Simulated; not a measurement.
# Meshes and cutoff for the phonons of SiGe2 (model cell, started as antifluorite), part 2 of 3

How do the frequencies of SiGe2 (model cell, started as antifluorite) move with q mesh, k mesh and cutoff?

DFT PBEsol, scalar-relativistic, plane waves, PAW.

So far, highest frequency on the path or at a solved wavevector (cm⁻¹): step 3 (phonons on a q mesh) 233; step 4 (q mesh 2×2×2) 233. The relaxed cell has a = 6.120 Å (conventional setting).

The structure was built from a prototype and need not be the compound's stable phase.

## (6) Another k mesh, k-mesh 4×4×4, q mesh 2×2×2

The k mesh is changed to 4×4×4 on a small fixed q mesh, to find the coarsest that serves.

File input.yaml:

```yaml
crystal:
  lattice:
    - [0.0, 3.0597882199, 3.0597882199]
    - [3.0597882199, 0.0, 3.0597882199]
    - [3.0597882199, 3.0597882199, 0.0]
  atoms:
    - { symbol: Si, position: [0.0, 0.0, 0.0] }
    - { symbol: Ge, position: [0.25, 0.25, 0.25] }
    - { symbol: Ge, position: [0.75, 0.75, 0.75] }
kpoints:
  mp_grid: { grid: [4, 4, 4] }
hamiltonian:
  xc: pbesol
scf:
  occupations: { method: methfessel_paxton, width: 0.2 }
output:
  eigenvalues: true
phonons:
  method: dfpt
  qmesh: [2, 2, 2]
  temperatures: { t_max: 1000, t_step: 50 }
  qpath:
    path:
      - [[0.0, 0.0, 0.0], [0.5, 0.0, 0.5], [0.625, 0.25, 0.625]]
      - [[0.375, 0.375, 0.75], [0.0, 0.0, 0.0], [0.5, 0.5, 0.5], [0.5, 0.25, 0.75], [0.5, 0.0, 0.5]]
    npoints: 10
```

Run with:

```console
$ dft run input.yaml --threads 8 --pin off --max-ram 14336MiB --backend cpu --events-out ev --progress --plain --runs-dir out
```

Numbers of over 12 decimals in the logs are rounded to 6 here.

Output:

```text
[...]
Crystal: 3 atoms, lattice volume = 57.293 Å³
Basis set: ecut = 420 eV, 1139 PW (Γ), exchange–correlation on 60×60×60 points (8 copies of the dense FFT grid, shifted against one another)
Bands: 20, of which v1, the nominal top of the filled ones, is band 16 counted from 1 (15 counted from 0)
Symmetry: 48 space group operations
k-points: 8 of 64
[...]
SCF iter   1: F=—  HF=-9127.332073 eV  |F-HF|=—  |Δ(HF+E_count)|=         —  Δρ=3.49e-3  dr2=1.24e-2  ethr=1.77e-3  ⟨swp⟩=5.0  Hψ=697  notcnv=0
[...]
SCF iter   8: F=-9127.327326 eV  HF=-9127.327326 eV  |F-HF|=3.64e-12  |Δ(HF+E_count)|=  2.18e-11  S|Δr|=    0.00e0  Δρ=2.41e-8  dr2=3.95e-13  ethr=1.00e-12  ⟨swp⟩=4.4  Hψ=782  notcnv=0
SCF 1 converged in 8 iterations: F = -9127.327326 eV  dr2 = 3.95e-13
[...]
SCF iter   3: F=-9127.327326 eV  HF=-9127.327326 eV  |F-HF|=0.00e0  |Δ(HF+E_count)|=  1.82e-12  S|Δr|=    0.00e0  Δρ=1.66e-8  dr2=2.16e-13  ethr=1.00e-12  ⟨swp⟩=1.0  Hψ=353  notcnv=0
SCF 2 converged in 3 iterations: F = -9127.327326 eV  dr2 = 2.16e-13
[...]
SCF converged after 8 iterations
[...]
Free energy (F): -9127.327326 eV
[...]
Internal energy: -9127.330346 eV  (E = F + TS)
E sigma→0 (E₀):  -9127.328081 eV
Entropy (-TS):   0.003020 eV (1.007 meV/atom)
Fermi energy:    9.653265 eV
[...]
--- Band table (eV; the first three rows and the last of 8) ---
  k-point 0: bands = [... 12 lower, 7.8736, 7.8736, 7.8736, 8.4656, 8.4656, 8.4656, 8.5412, 13.6753]
  k-point 1: bands = [... 12 lower, 5.8326, 6.9978, 6.9978, 9.1551, 9.1551, 9.3323, 12.5895, 13.0267]
  k-point 2: bands = [... 12 lower, 5.2956, 6.6783, 6.6783, 8.7973, 8.7973, 9.6762, 14.9751, 15.4764]
  k-point 7: bands = [... 12 lower, 0.6885, 3.9791, 8.5641, 8.5641, 10.9831, 11.8493, 14.2351, 15.5542]
[...]
ASR residual: 1.229e-5 → 0.000e0 eV/Å²; symmetrization residual: 6.839e-7 eV/Å²
  ASR residual per site (eV/Å²): 1.23e-5 9.41e-6 9.41e-6
  Γ frequencies (cm⁻¹): 0.00 0.00 0.00 159.33 159.33 159.33 273.85 273.85 273.85
--- Phonons (arbitrary-q DFPT): 3 irreducible q on the 2×2×2 mesh ---
[...]
interpolated dispersion: 62 rows × 9 modes
[...]
```

Elapsed: 4.3 s, on 8 threads of Arm Neoverse V2, shared host; peak memory 0.55 GiB.

The run finished; it serves as a test, and its numbers are not taken as the result.

## (7) Another k mesh, k-mesh 6×6×6, q mesh 2×2×2

The k mesh is changed to 6×6×6 on a small fixed q mesh, to find the coarsest that serves.

Changes to input.yaml since step 6:

```diff
@@ -10,3 +10,3 @@
 kpoints:
-  mp_grid: { grid: [4, 4, 4] }
+  mp_grid: { grid: [6, 6, 6] }
 hamiltonian:
```

Output:

```text
[...]
Crystal: 3 atoms, lattice volume = 57.293 Å³
Basis set: ecut = 420 eV, 1139 PW (Γ), exchange–correlation on 60×60×60 points (8 copies of the dense FFT grid, shifted against one another)
Bands: 20, of which v1, the nominal top of the filled ones, is band 16 counted from 1 (15 counted from 0)
Symmetry: 48 space group operations
k-points: 16 of 216
[...]
SCF iter   1: F=—  HF=-9127.415447 eV  |F-HF|=—  |Δ(HF+E_count)|=         —  Δρ=2.01e-3  dr2=3.90e-3  ethr=1.77e-3  ⟨swp⟩=4.9  Hψ=1417  notcnv=0
[...]
SCF iter   8: F=-9127.413433 eV  HF=-9127.413433 eV  |F-HF|=3.64e-12  |Δ(HF+E_count)|=  4.91e-11  S|Δr|=    0.00e0  Δρ=2.09e-8  dr2=2.41e-13  ethr=1.00e-12  ⟨swp⟩=5.8  Hψ=1481  notcnv=0
SCF 1 converged in 8 iterations: F = -9127.413433 eV  dr2 = 2.41e-13
[...]
SCF iter   3: F=-9127.413433 eV  HF=-9127.413433 eV  |F-HF|=0.00e0  |Δ(HF+E_count)|=  3.64e-12  S|Δr|=    0.00e0  Δρ=1.24e-8  dr2=1.12e-13  ethr=1.00e-12  ⟨swp⟩=1.0  Hψ=704  notcnv=0
SCF 2 converged in 3 iterations: F = -9127.413433 eV  dr2 = 1.12e-13
[...]
SCF converged after 8 iterations
[...]
Free energy (F): -9127.413433 eV
[...]
Internal energy: -9127.410299 eV  (E = F + TS)
E sigma→0 (E₀):  -9127.412649 eV
Entropy (-TS):   -0.003134 eV (-1.045 meV/atom)
Fermi energy:    9.452998 eV
[...]
--- Band table (eV; the first three rows and the last of 16) ---
  k-point 0: bands = [... 12 lower, 7.8668, 7.8668, 7.8668, 8.4917, 8.4917, 8.4917, 8.5707, 13.6633]
  k-point 1: bands = [... 12 lower, 6.3217, 7.2811, 7.2811, 8.8639, 9.0728, 9.0728, 11.6378, 12.8754]
  k-point 2: bands = [... 12 lower, 5.5407, 6.8239, 6.8239, 9.0243, 9.0243, 9.5908, 13.1915, 13.7114]
  k-point 15: bands = [... 12 lower, 1.1716, 4.1396, 6.8439, 9.8342, 10.4646, 13.2362, 14.1121, 15.7589]
[...]
ASR residual: 1.365e-5 → 0.000e0 eV/Å²; symmetrization residual: 2.801e-7 eV/Å²
  ASR residual per site (eV/Å²): 9.86e-6 1.36e-5 1.36e-5
  Γ frequencies (cm⁻¹): 0.00 0.00 0.00 126.60 126.60 126.60 249.11 249.11 249.11
--- Phonons (arbitrary-q DFPT): 3 irreducible q on the 2×2×2 mesh ---
[...]
interpolated dispersion: 62 rows × 9 modes
[...]
```

Wall time 7.7 s (8 threads); peak memory 0.6 GiB; 52 s of CPU time.

The run finished; it serves as a test, and its numbers are not taken as the result.

## (8) Another k mesh, k-mesh 8×8×8, q mesh 2×2×2

The k mesh is changed to 8×8×8 on a small fixed q mesh, to find the coarsest that serves.

Changes to input.yaml since step 7:

```diff
@@ -10,3 +10,3 @@
 kpoints:
-  mp_grid: { grid: [6, 6, 6] }
+  mp_grid: { grid: [8, 8, 8] }
 hamiltonian:
```

Output:

```text
[...]
Crystal: 3 atoms, lattice volume = 57.293 Å³
Basis set: ecut = 420 eV, 1139 PW (Γ), exchange–correlation on 60×60×60 points (8 copies of the dense FFT grid, shifted against one another)
Bands: 20, of which v1, the nominal top of the filled ones, is band 16 counted from 1 (15 counted from 0)
Symmetry: 48 space group operations
k-points: 29 of 512
[...]
k-point 28: bands = [... 12 lower, 0.6823, 3.9700, 8.5485, 8.5485, 10.9738, 11.8474, 14.2151, 15.5322]
[...]
ASR residual: 1.912e-5 → 0.000e0 eV/Å²; symmetrization residual: 7.362e-7 eV/Å²
  ASR residual per site (eV/Å²): 9.40e-6 1.91e-5 1.91e-5
  Γ frequencies (cm⁻¹): 0.00 0.00 0.00 141.04 141.04 141.04 227.19 227.19 227.19
--- Phonons (arbitrary-q DFPT): 3 irreducible q on the 2×2×2 mesh ---
[...]
interpolated dispersion: 62 rows × 9 modes
[...]
[key lines of the parts left out:]
SCF converged after 8 iterations
Free energy (F): -9127.494583 eV
Fermi energy:    9.554421 eV
```

Elapsed: 14 s, on 8 threads; peak memory 0.8 GiB; 98 s of CPU time.

Frequencies (cm⁻¹) solved at each irreducible wavevector; negative means imaginary. Frequencies by wavevector, by row:

| q in reciprocal lattice units | star | mode 1 | mode 2 | mode 3 | mode 4 | mode 5 | mode 6 | mode 7 | mode 8 | mode 9 |
| --- | --- | --- | --- | --- | --- | --- | --- | --- | --- | --- |
| 0 0 0 | 1 | 0 | 0 | 0 | 141 | 141 | 141 | 227.2 | 227.2 | 227.2 |
| 0 0 -0.5 | 4 | 37.1 | 37.1 | 51.3 | 116.3 | 116.3 | 128.8 | 209.9 | 229.8 | 229.8 |
| 0 -0.5 -0.5 | 3 | 47.5 | 47.5 | 85.7 | 90.7 | 90.7 | 126.5 | 206.2 | 214 | 214 |

The highest optical mode at the zone centre (no LO-TO term) is 227.2 cm⁻¹, -6.2 cm⁻¹ against the base run.

## (9) Another k mesh, q mesh 2×2×2

The k mesh is changed to 12×12×12 on a small fixed q mesh, to find the coarsest that serves.

Changes to input.yaml since step 8:

```diff
@@ -10,3 +10,3 @@
 kpoints:
-  mp_grid: { grid: [8, 8, 8] }
+  mp_grid: { grid: [12, 12, 12] }
 hamiltonian:
```

Output:

```text
[...]
Crystal: 3 atoms, lattice volume = 57.293 Å³
Basis set: ecut = 420 eV, 1139 PW (Γ), exchange–correlation on 60×60×60 points (8 copies of the dense FFT grid, shifted against one another)
Bands: 20, of which v1, the nominal top of the filled ones, is band 16 counted from 1 (15 counted from 0)
Symmetry: 48 space group operations
k-points: 72 of 1728
[...]
k-point 71: bands = [... 12 lower, 0.6953, 3.9765, 8.5586, 8.5586, 10.9811, 11.8526, 14.2268, 15.5409]
[...]
ASR residual: 3.453e-5 → 0.000e0 eV/Å²; symmetrization residual: 1.161e-6 eV/Å²
  ASR residual per site (eV/Å²): 3.45e-5 1.73e-6 1.73e-6
  Γ frequencies (cm⁻¹): 0.00 0.00 0.00 140.40 140.40 140.40 233.43 233.43 233.43
--- Phonons (arbitrary-q DFPT): 3 irreducible q on the 2×2×2 mesh ---
[...]
interpolated dispersion: 62 rows × 9 modes
[...]
[key lines of the parts left out:]
SCF converged after 7 iterations
Free energy (F): -9127.464060 eV
Fermi energy:    9.579272 eV
```

The job ended after 37 s (8 threads; peak memory 1.6 GiB; 4.5 min of CPU time).

The highest optical mode at the zone centre (no LO-TO term) is 233.4 cm⁻¹, +0.0 cm⁻¹ against the base run.

## (10) Another k mesh, k-mesh 18×18×18, q mesh 2×2×2

The k mesh is changed to 18×18×18 on a small fixed q mesh, to find the coarsest that serves.

Changes to input.yaml since step 9:

```diff
@@ -10,3 +10,3 @@
 kpoints:
-  mp_grid: { grid: [12, 12, 12] }
+  mp_grid: { grid: [18, 18, 18] }
 hamiltonian:
```

Output:

```text
[...]
Crystal: 3 atoms, lattice volume = 57.293 Å³
Basis set: ecut = 420 eV, 1139 PW (Γ), exchange–correlation on 60×60×60 points (8 copies of the dense FFT grid, shifted against one another)
Bands: 20, of which v1, the nominal top of the filled ones, is band 16 counted from 1 (15 counted from 0)
Symmetry: 48 space group operations
k-points: 195 of 5832
[...]
k-point 194: bands = [... 12 lower, 0.6927, 3.9967, 7.9634, 9.1787, 10.7259, 12.1342, 14.2138, 15.5717]
[...]
ASR residual: 1.734e-5 → 0.000e0 eV/Å²; symmetrization residual: 1.223e-6 eV/Å²
  ASR residual per site (eV/Å²): 1.47e-6 1.73e-5 1.73e-5
  Γ frequencies (cm⁻¹): 0.00 0.00 0.00 140.20 140.20 140.20 231.69 231.69 231.69
--- Phonons (arbitrary-q DFPT): 3 irreducible q on the 2×2×2 mesh ---
[...]
interpolated dispersion: 62 rows × 9 modes
[...]
[key lines of the parts left out:]
SCF converged after 7 iterations
Free energy (F): -9127.467616 eV
Fermi energy:    9.560876 eV
```

Elapsed: 1.8 min, on 8 threads; peak memory 4.2 GiB.

The highest optical mode at the zone centre (no LO-TO term) is 231.7 cm⁻¹, -1.7 cm⁻¹ against the base run.

## (11) The series together

Times are for 8 threads of Arm Neoverse V2, shared host. The runs compared:

| no. | k-mesh | lowest mode on the q mesh (acoustic modes at Γ apart) (cm⁻¹) | highest frequency on the path or at a solved wavevector (cm⁻¹) | time | memory (GiB) |
| --- | --- | --- | --- | --- | --- |
| 1 | 8×8×8 | 37.06 | 229.8 | 14 s | 0.80 |
| 2 | 12×12×12 | 34.72 | 233.4 | 37 s | 1.6 |
| 3 | 18×18×18 | 38.22 | 231.7 | 1.8 min | 4.2 |

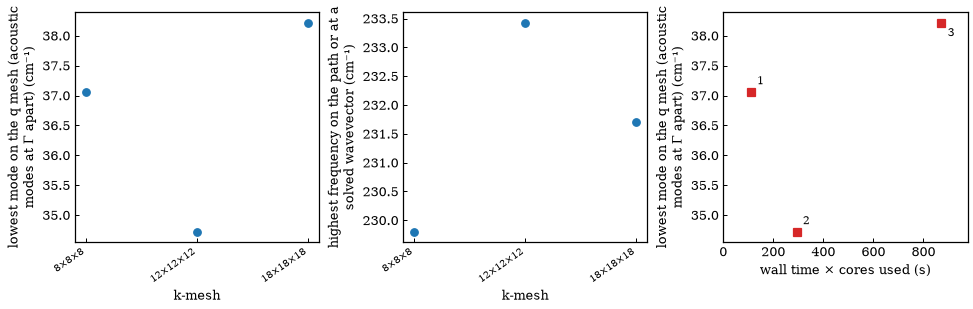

The series as plots; the last panel sets the first result against cost, with the runs numbered as in the table.

The phonon density of states has structure finer than the step of the table below, so its rows give means over 20 cm⁻¹, whole bins alone (the curve runs from 1 to 231 cm⁻¹). Peaks (cm⁻¹: height): 8×8×8 39.0: 0.110, 125.0: 0.139, 211.0: 0.160, 227.0: 0.235; 12×12×12 37.0: 0.0951, 63.0: 0.0526, 111.0: 0.0996, 199.0: 0.0917, 217.0: 0.175; 18×18×18 47.0: 0.0798, 115.0: 0.0882, 207.0: 0.105, 225.0: 0.171.

The runs together. Phonon density of states against wavenumber; means over each step; values in 1/cm⁻¹/cell:

| wavenumber (cm⁻¹) | 8×8×8 | 12×12×12 | 18×18×18 |
| --- | --- | --- | --- |
| 20 | 0.00491 | 0.0165 | 0.0109 |
| 40 | 0.0611 | 0.0750 | 0.0630 |
| 60 | 0.0501 | 0.0287 | 0.0401 |
| 80 | 0.0348 | 0.0445 | 0.0422 |
| 100 | 0.0688 | 0.0748 | 0.0719 |
| 120 | 0.0743 | 0.0547 | 0.0659 |
| 140 | 0.00584 | 0.00550 | 0.00570 |
| 160 | 0 | 0 | 0 |
| 180 | 0 | 4.1e-4 | 0 |
| 200 | 0.00738 | 0.0493 | 0.0329 |
| 220 | 0.140 | 0.0972 | 0.112 |

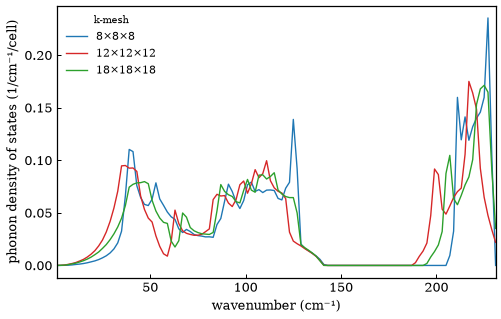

Phonon density of states, plotted against wavenumber.

The runs together, line C_V. C_V against temperature; values in J/mol-atom/K:

| temperature (K) | 8×8×8 | 12×12×12 | 18×18×18 |
| --- | --- | --- | --- |
| 0 | 0 | 0 | 0 |
| 50 | 11.1 | 11.7 | 11.3 |
| 100 | 18.4 | 18.8 | 18.5 |
| 150 | 21.5 | 21.7 | 21.5 |
| 200 | 22.8 | 23.0 | 22.9 |
| 250 | 23.6 | 23.6 | 23.6 |
| 300 | 24.0 | 24.0 | 24.0 |
| 350 | 24.2 | 24.3 | 24.2 |
| 400 | 24.4 | 24.4 | 24.4 |
| 450 | 24.5 | 24.5 | 24.5 |
| 500 | 24.6 | 24.6 | 24.6 |
| 550 | 24.6 | 24.7 | 24.6 |
| 600 | 24.7 | 24.7 | 24.7 |
| 650 | 24.7 | 24.7 | 24.7 |
| 700 | 24.8 | 24.8 | 24.8 |
| 750 | 24.8 | 24.8 | 24.8 |
| 800 | 24.8 | 24.8 | 24.8 |
| 850 | 24.8 | 24.8 | 24.8 |
| 900 | 24.8 | 24.8 | 24.8 |
| 950 | 24.8 | 24.8 | 24.8 |
| 1000 | 24.9 | 24.9 | 24.9 |

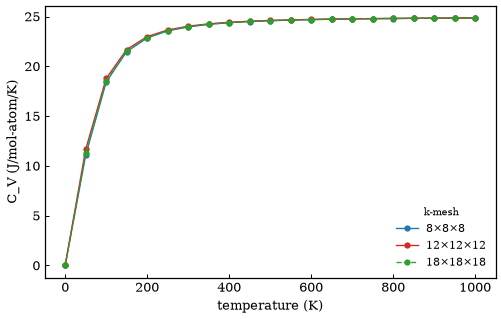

C_V against temperature.

## (12) Another cutoff, cutoff 170 eV, q mesh 2×2×2

The cutoff is set to 170 eV on a small fixed q mesh.

Changes to input.yaml since step 10:

```diff
@@ -10,3 +10,3 @@
 kpoints:
-  mp_grid: { grid: [18, 18, 18] }
+  mp_grid: { grid: [12, 12, 12] }
 hamiltonian:
@@ -26 +26,3 @@
     npoints: 10
+basis:
+  ecutwfc: 170
```

Output:

```text
Warning: basis.ecutwfc = 170 eV is below the records' recommended 420 eV, and the density's cutoff is lower with it unless basis.ecutrho_ratio is high enough to keep the records' density cutoff: compare with a run at a higher cutoff
[...]
Crystal: 3 atoms, lattice volume = 57.293 Å³
Basis set: ecut = 170 eV, 283 PW (Γ), exchange–correlation on 40×40×40 points (8 copies of the dense FFT grid, shifted against one another)
Bands: 20, of which v1, the nominal top of the filled ones, is band 16 counted from 1 (15 counted from 0)
Symmetry: 48 space group operations
k-points: 72 of 1728
[...]
SCF iter   1: F=—  HF=-9092.421613 eV  |F-HF|=—  |Δ(HF+E_count)|=         —  Δρ=1.10e-1  dr2=2.94e0  ethr=1.77e-3  ⟨swp⟩=4.9  Hψ=5761  notcnv=0
[...]
SCF iter   9: F=-9079.637381 eV  HF=-9079.637381 eV  |F-HF|=0.00e0  |Δ(HF+E_count)|=  3.64e-12  S|Δr|=    0.00e0  Δρ=1.21e-8  dr2=7.65e-14  ethr=1.00e-12  ⟨swp⟩=4.9  Hψ=4821  notcnv=0
SCF 1 converged in 9 iterations: F = -9079.637381 eV  dr2 = 7.65e-14
[...]
SCF iter   2: F=-9079.637381 eV  HF=-9079.637381 eV  |F-HF|=3.64e-12  |Δ(HF+E_count)|=   4.51e-8  S|Δr|=    0.00e0  Δρ=8.19e-9  dr2=5.99e-14  ethr=1.00e-12  ⟨swp⟩=4.7  Hψ=4987  notcnv=0
SCF 2 converged in 2 iterations: F = -9079.637381 eV  dr2 = 5.99e-14
[...]
SCF converged after 9 iterations
[...]
Free energy (F): -9079.637381 eV
[...]
Internal energy: -9079.637869 eV  (E = F + TS)
E sigma→0 (E₀):  -9079.637503 eV
Entropy (-TS):   0.000487 eV (0.162 meV/atom)
Fermi energy:    9.241680 eV
[...]
--- Band table (eV; the first three rows and the last of 72) ---
  k-point 0: bands = [... 12 lower, 7.5562, 7.5562, 7.5562, 8.0545, 8.3677, 8.3677, 8.3677, 13.3388]
  k-point 1: bands = [... 12 lower, 6.7352, 7.3506, 7.3506, 7.9393, 8.5470, 8.5470, 9.7068, 12.9980]
  k-point 2: bands = [... 12 lower, 5.8402, 7.0343, 7.0343, 8.3174, 8.8046, 8.8046, 11.3090, 12.6929]
  k-point 71: bands = [... 12 lower, 0.4964, 3.8128, 8.1422, 8.1422, 10.7187, 11.8701, 13.6895, 14.8260]
[...]
ASR residual: 4.681e-4 → 0.000e0 eV/Å²; symmetrization residual: 5.084e-6 eV/Å²
  ASR residual per site (eV/Å²): 4.68e-4 5.17e-5 5.17e-5
  Γ frequencies (cm⁻¹): 0.00 0.00 0.00 234.15 234.15 234.15 291.02 291.02 291.02
--- Phonons (arbitrary-q DFPT): 3 irreducible q on the 2×2×2 mesh ---
[...]
interpolated dispersion: 62 rows × 9 modes
[...]
```

It took 24 s on 8 threads; peak memory 1.1 GiB; 2.8 min of CPU time.

The run finished; it serves as a test, and its numbers are not taken as the result.

## (13) Another cutoff, cutoff 230 eV, q mesh 2×2×2

The cutoff is set to 230 eV on a small fixed q mesh.

Changes to input.yaml since step 12:

```diff
@@ -27,2 +27,2 @@
 basis:
-  ecutwfc: 170
+  ecutwfc: 230
```

Output:

```text
[...]
Crystal: 3 atoms, lattice volume = 57.293 Å³
Basis set: ecut = 230 eV, 459 PW (Γ), exchange–correlation on 48×48×48 points (8 copies of the dense FFT grid, shifted against one another)
Bands: 20, of which v1, the nominal top of the filled ones, is band 16 counted from 1 (15 counted from 0)
Symmetry: 48 space group operations
k-points: 72 of 1728
[...]
SCF iter   1: F=—  HF=-9122.697346 eV  |F-HF|=—  |Δ(HF+E_count)|=         —  Δρ=1.59e-2  dr2=6.45e-2  ethr=1.77e-3  ⟨swp⟩=5.0  Hψ=6025  notcnv=0
[...]
SCF iter   8: F=-9121.901954 eV  HF=-9121.901954 eV  |F-HF|=5.46e-12  |Δ(HF+E_count)|=  2.73e-11  S|Δr|=    0.00e0  Δρ=7.60e-8  dr2=1.36e-12  ethr=1.00e-12  ⟨swp⟩=3.9  Hψ=6128  notcnv=0
the search or the solves at the SCF's close seem to have found levels that the self-consistency loop had missed (the run counts 4). By its estimate they hold under 1e-12 electrons; where the run keeps them, the occupations were computed again with them
SCF 1 converged in 8 iterations: F = -9121.901954 eV  dr2 = 1.36e-12
[...]
SCF iter   3: F=-9121.901954 eV  HF=-9121.901954 eV  |F-HF|=0.00e0  |Δ(HF+E_count)|=  7.28e-12  S|Δr|=    0.00e0  Δρ=4.21e-8  dr2=9.44e-13  ethr=1.00e-12  ⟨swp⟩=1.0  Hψ=3181  notcnv=0
SCF 2 converged in 3 iterations: F = -9121.901954 eV  dr2 = 9.44e-13
[...]
SCF converged after 8 iterations
[...]
Free energy (F): -9121.901954 eV
[...]
Internal energy: -9121.899563 eV  (E = F + TS)
E sigma→0 (E₀):  -9121.901356 eV
Entropy (-TS):   -0.002391 eV (-0.797 meV/atom)
Fermi energy:    9.526696 eV
[...]
--- Band table (eV; the first three rows and the last of 72) ---
  k-point 0: bands = [... 12 lower, 7.8356, 7.8356, 7.8356, 8.4421, 8.4421, 8.4421, 8.4522, 13.6128]
  k-point 1: bands = [... 12 lower, 7.0063, 7.5879, 7.5879, 8.3145, 8.7035, 8.7035, 9.9417, 13.2107]
  k-point 2: bands = [... 12 lower, 6.2281, 7.2354, 7.2354, 8.7751, 9.0256, 9.0256, 11.5701, 12.8432]
  k-point 71: bands = [... 12 lower, 0.6403, 3.9420, 8.4964, 8.4964, 10.9307, 11.8274, 14.1663, 15.4461]
[...]
ASR residual: 6.800e-5 → 0.000e0 eV/Å²; symmetrization residual: 3.704e-6 eV/Å²
  ASR residual per site (eV/Å²): 6.80e-5 1.87e-5 1.87e-5
  Γ frequencies (cm⁻¹): 0.00 0.00 0.00 153.05 153.05 153.05 236.89 236.89 236.89
--- Phonons (arbitrary-q DFPT): 3 irreducible q on the 2×2×2 mesh ---
[...]
interpolated dispersion: 62 rows × 9 modes
[...]
```

It took 26 s on 8 threads; peak memory 1 GiB; 3 min of CPU time.

The run finished; it serves as a test, and its numbers are not taken as the result.

(Continued in part 3 of 3.)

[Logs are printed without paths, hosts, clocks, repeated set-up lines and the standing remarks that a program may print on its own settings, such as how far it seeks lower states.]

[Hosts, paths, dates, database ids (printed as entryN), source tags and the programs' standing remarks are cut or masked in the printed files.]
